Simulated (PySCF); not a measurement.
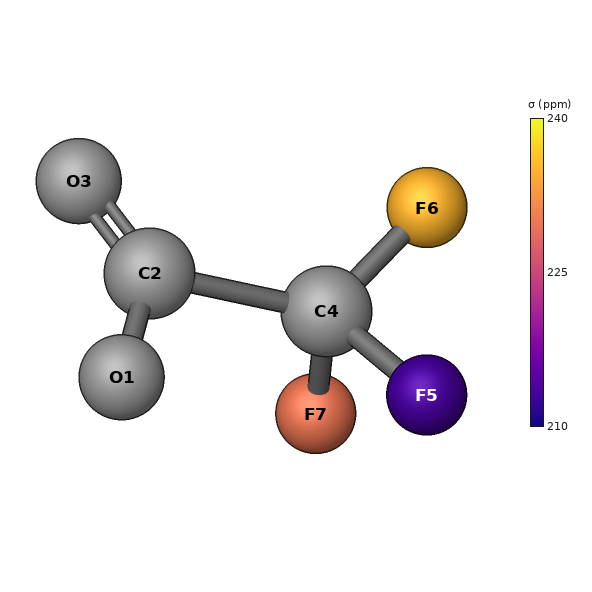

Atoms are coloured by their isotropic NMR shieldings (F only, the others grey). The species has charge −1 and is a spin singlet. Geometry: a frame of a GFN2-xTB molecular-dynamics simulation, not a minimum. Properties computed with GIAO PBE0/pcSseg-1 NMR shielding, non-relativistic, gas phase (PySCF 2.14.0).

List the isotropic NMR shieldings of the F atoms.

```csv
atom,σ (ppm)
F5,213.6
F6,235.1
F7,229.8
```

Timing: the PBE0/pcSseg-1 NMR shielding run behind this (7 atoms in its input) took 17 s of wall time on one thread (processor not recorded).
